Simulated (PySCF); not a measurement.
**C5H9BS (SMILES C#CB(CC)SC): density, localisation and related maps**

Input file:

```
{"job": {"kind": "nmr", "xc": "PBE0", "basis": "pcSseg-1"}, "charge": 0, "multiplicity": 1}
C     -1.080712     3.015907     0.271398
C     -0.476034     1.979081     0.164203
B      0.274422     0.679911     0.033598
C     -0.482893    -0.715410    -0.024756
C     -2.008047    -0.619372     0.045541
S      2.049846     0.804789    -0.047344
C      2.619294    -0.924749    -0.192951
H     -1.608820     3.920411     0.364190
H     -0.213434    -1.247158    -0.944222
H     -0.139401    -1.357406     0.794424
H     -2.391439    -0.031234    -0.784952
H     -2.316507    -0.135474     0.969171
H     -2.461291    -1.608573     0.005377
H      2.305137    -1.491322     0.677911
H      2.219636    -1.367895    -1.099426
H      3.702645    -0.892564    -0.243572
```

Launched as:

```sh
OMP_NUM_THREADS=1 python probes_run.py task.json out
```

Geometry: GFN2-xTB.

The calculation used PBE0/pcSseg-1, SCF density, gas phase, non-relativistic (PySCF 2.14.0).

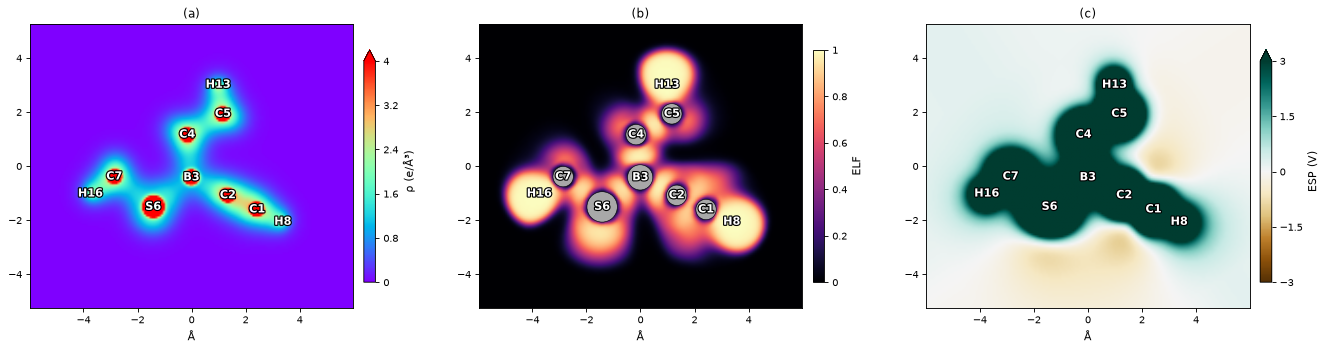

Figure 1. (a) electron density; (b) ELF; (c) electrostatic potential on the plane of atoms C2, B3 and C4. Grey discs cover the atomic cores in the ELF map.

**What does the map show?**

- The section cuts through C, B, S and H sites.
- C–C (1.21 Å): the density is about 2.8 e/Å³ at the midpoint; the ELF peaks at about 0.85 between the atoms (a short, multiple covalent bond).
- C–B (1.51 Å): ρ is about 1.5 e/Å³ halfway; the ELF peaks at about 0.95 between the atoms, as expected for a covalent bond.
- B–S (1.78 Å): ρ at the midpoint is about 1.3 e/Å³; the ELF peaks at about 0.95 between the atoms (localised, covalent bonding).
- C–S (1.83 Å): ρ is about 1.2 e/Å³ halfway; the ELF peaks at about 0.90 between the atoms, as expected for localised, covalent bonding.
- C–H (1.05 Å): the density is about 2.2 e/Å³ at the midpoint; the ELF climbs to about 1 towards the hydrogen, as it does in any bond to H: a covalent bond by its length.
- The ELF also peaks beside S6, away from the bonds: lone-pair regions.
- In this plane, outside the dense part of the molecule, the potential is most negative (−1.0 V) near C1.

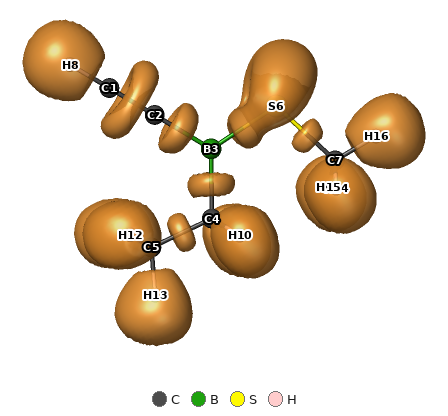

Figure 2. Isosurface of the ELF at 0.8 (orange), seen across its widest extent. Core shells and regions of very low density are left out.

**What do the ELF domains correspond to?**

At this value the surface marks out two regions between bonded B–C atoms (shared pairs), two regions between bonded C–C atoms (shared pairs), one region between bonded C–S atoms (shared pairs), nine regions around hydrogen nuclei and one region on S in which the atom's valence shell and bonds are merged.

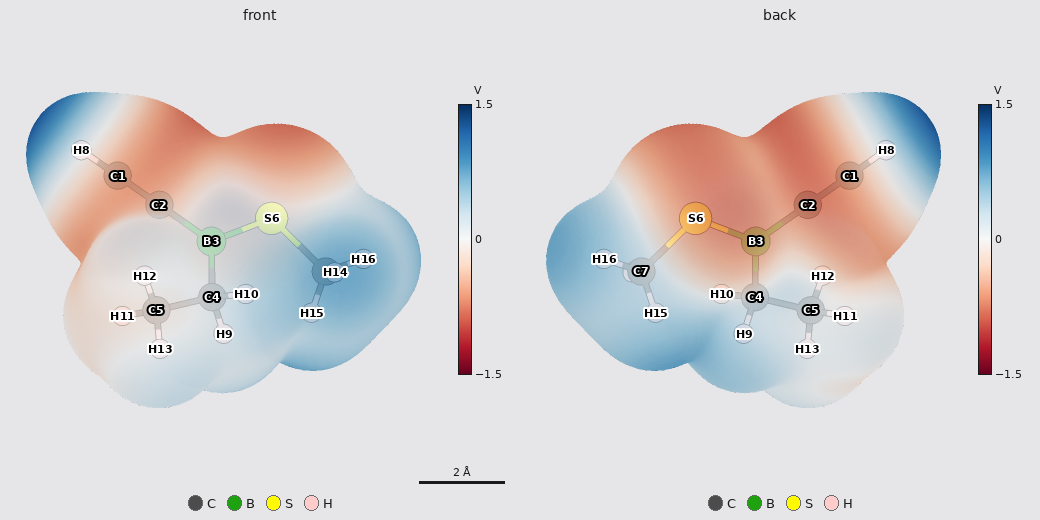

Figure 3. The molecular electrostatic potential painted on the density surface at 0.001 e/bohr³, seen from the front and from behind; red is negative and blue positive.

**Which sites attract a positive test charge, and which a negative one?**

A positive charge is drawn to the negative regions and a negative charge to the positive ones. The most negative region (about −0.9 V) lies over C1, C2 and S6, the most positive (about +1.2 V) over H8.

**What dipole moment does the calculation give?**

Its dipole moment is 1.45 D.

The PBE0/pcSseg-1 NMR shielding run behind this (16 atoms in its input) took 45 s of wall time on one thread of Arm Neoverse N1, with a peak memory of 0.77 GiB. The host was shared with other jobs, which can slow a run.
